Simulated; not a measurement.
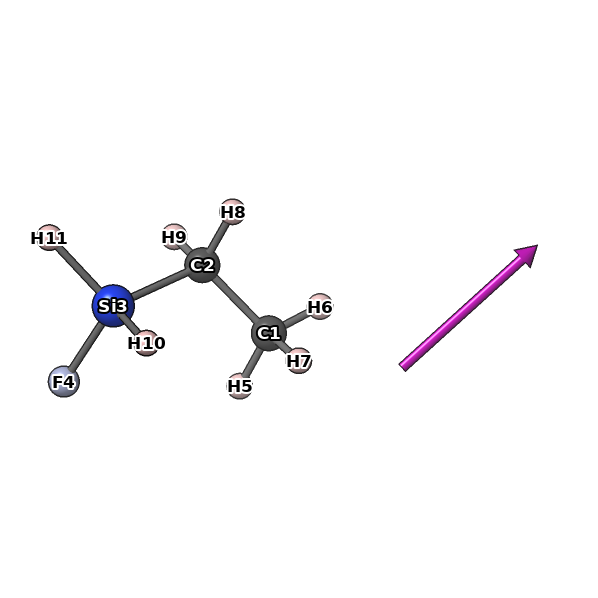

The arrow beside the molecule shows the direction of the dipole moment, from the negative to the positive end (its length means nothing). The computed structure is the end point of a PBE0-D4/def2-TZVP optimisation. Level of theory: RKS PBE0-D4/def2-TZVP.

Q: Estimate the dipole moment.

A: 1.77 D; it points from the side of F4 to the side of H6, H8 (the outermost atoms at the two ends).

The PBE0-D4/def2-TZVP vibrational analysis behind this (11 atoms in its input) took 1.7 min on one NVIDIA H100 GPU, with 2 threads of AMD EPYC 7R13. The host and GPU were shared, and the program was a development build.
